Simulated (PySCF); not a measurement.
**C$_{5}$H$_{6}$O (SMILES O=CC1=CCC1): density, localisation and related maps**

The calculation's input:

```
{"job": {"kind": "uv", "xc": "PBE0", "basis": "def2-SVPD", "nstates": 6, "ntriplets": 2}, "charge": 0, "multiplicity": 1}
O      2.799290    -0.490014     0.337642
C      1.963299     0.380488     0.323271
C      0.546581     0.187842     0.098316
C     -0.506433     1.024229     0.049307
C     -1.495634    -0.065572    -0.223168
C     -0.292209    -1.040082    -0.169268
H      2.238730     1.443481     0.489908
H     -0.625974     2.087081     0.160764
H     -1.996279    -0.000267    -1.187710
H     -2.244757    -0.211322     0.553413
H     -0.317642    -1.762938     0.642676
H     -0.067772    -1.553612    -1.101178
```

Command:

```sh
OMP_NUM_THREADS=1 python probes_run.py task.json out
```

Geometry: GFN2-xTB.

The calculation used PySCF 2.14.0, PBE0/def2-SVPD, SCF density, gas phase.

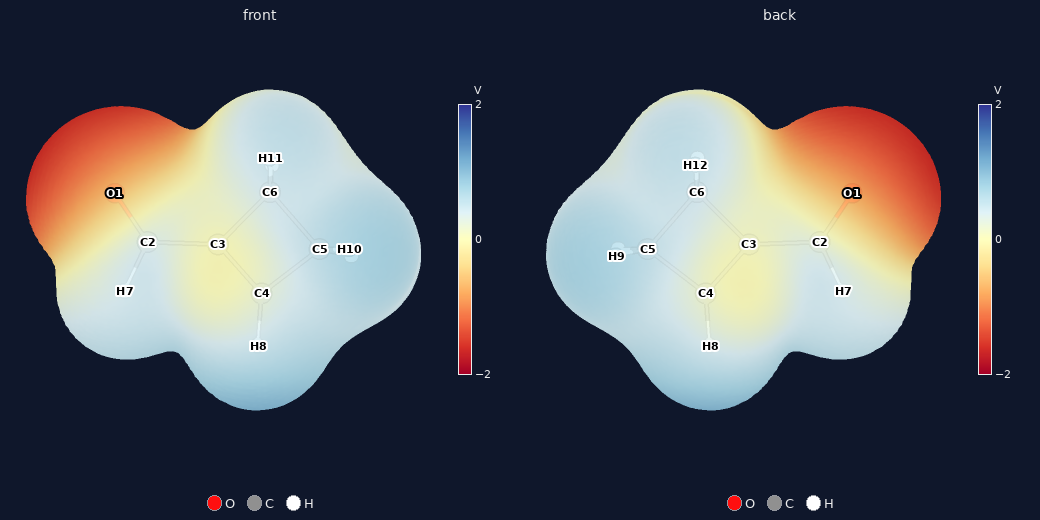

Figure 1. The molecular electrostatic potential painted on the density surface at 0.001 e/bohr³, seen from the front and from behind; red is negative and blue positive.

**Where is the surface potential most negative and most positive?**

The most negative region (about −1.6 V, or −37 kcal/mol for a unit charge) lies over O1, the most positive (about +1.0 V, or +23 kcal/mol for a unit charge) over H8. O1 is the likeliest acceptor of a hydrogen bond.

**How polar is the molecule by this calculation?**

Its dipole moment is 3.70 D.

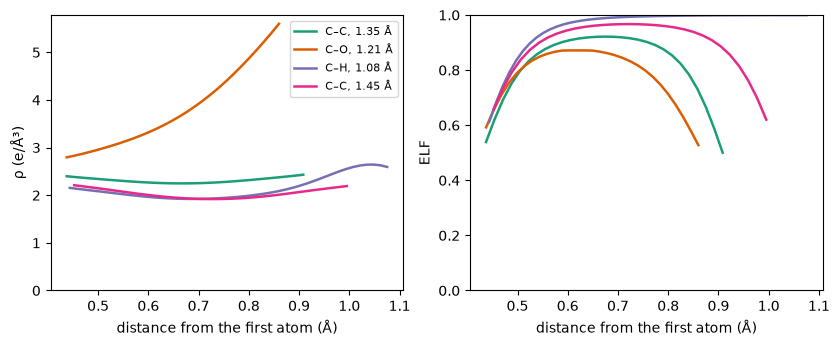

Figure 2. Total electron density and ELF along straight lines between neighbouring atoms. The curves leave out the atomic cores.

**What can be read from the curves?**

C–C (1.35 Å): the density is about 2.2 e/Å³ at the midpoint; the ELF peaks at about 0.90 between the atoms, as expected for a covalent bond.
C–O (1.21 Å): the density is about 3.3 e/Å³ at the midpoint; the ELF peaks at about 0.85 between the atoms: a multiple bond.
C–H (1.08 Å): ρ at the midpoint is about 2 e/Å³; the ELF climbs to about 1 towards the hydrogen, as it does in any bond to H: an ordinary covalent bond to hydrogen.
C–C (1.45 Å): ρ is about 1.9 e/Å³ halfway; the ELF peaks at about 0.95 between the atoms (localised, covalent bonding).

Run time: the TDDFT PBE0/def2-SVPD run behind this (12 atoms in its input) needed 16 s on one thread of AMD EPYC 7B13, with a peak memory of 0.7 GiB. The host was shared with other jobs.
